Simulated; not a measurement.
# The band structure of HfSeS

A single layer of HfSeS with a hexagonal cell, 3.2 Å from its lowest to its highest nuclei; a = 3.612 Å in the plane. The plot shows bands computed with PBE and spin–orbit coupling (a plane-wave cutoff of 420 eV and 9 × 9 × 1 k-points). Dots are the computed points. Zero is the top of the valence band.

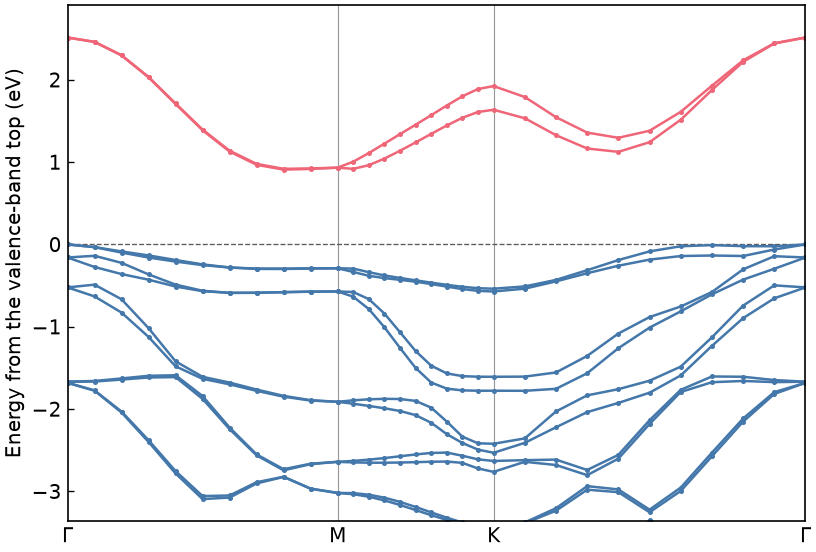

Along this path the valence-band top lies at Γ and the conduction-band bottom between M and Γ (about 20 % of the way from M). That makes an indirect gap of 0.91 eV. Vertical transitions start at 1.20 eV, between M and Γ (about 20 % of the way from M). Another maximum, between Γ and K (about 30 % of the way from Γ), lies only 8 meV lower. Another minimum, between M and K (about 10 % of the way from M), lies only 9 meV higher. Gaps from PBE tend to fall short of measured ones, often by a third or more.

| point | highest filled (eV) | lowest empty (eV) | difference (eV) |
| --- | --- | --- | --- |
| Γ | 0.00 | 2.51 | 2.51 |
| M | −0.29 | 0.93 | 1.22 |
| K | −0.54 | 1.64 | 2.17 |

The run (SCF and bands, PBE, spin-orbit, HfSeS, 3 atoms, k-mesh 9×9×1, cutoff 420 eV) took 23 s on 8 threads of Arm Neoverse V1, shared host.
